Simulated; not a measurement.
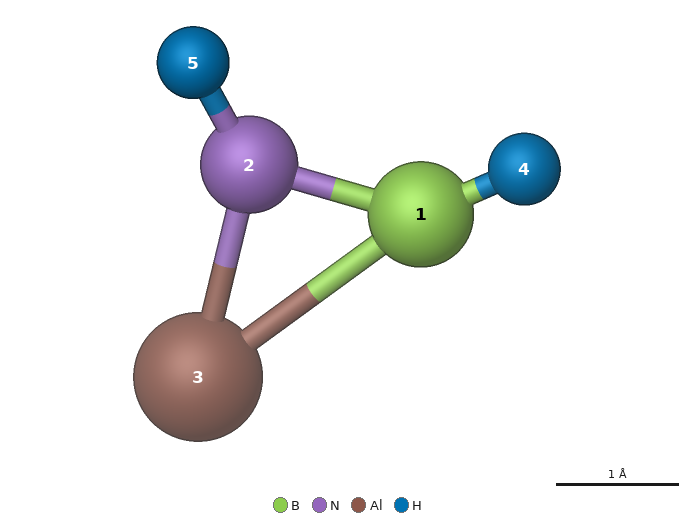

Source: calculation with the program.

Orthographic view. Depth is shown by fading: the farther an atom, the more it takes the colour of the background. Charge 0, doublet. Geometry: atoms displaced at random (about 0.12 Å) from a stationary point of PBE0-D4.

Write a Z-matrix (Å, degrees) in the order of the atom numbers, with these reference atoms: 2 to 1; 3 to 2, 1; 4 to 1, 2, 3; 5 to 2, 1, 4.

```
B  
N    1   1.471
Al   2   1.878   1    87.4
H    1   0.955   2   138.3   3  -176.3
H    2   1.029   1   131.3   4    -8.2
```

Time and hardware: the PBE-D4/def2-TZVPP run behind this (5 atoms in its input) took 2.7 s on 2 threads of Arm Neoverse V1. The host was shared, and the program was a development build.
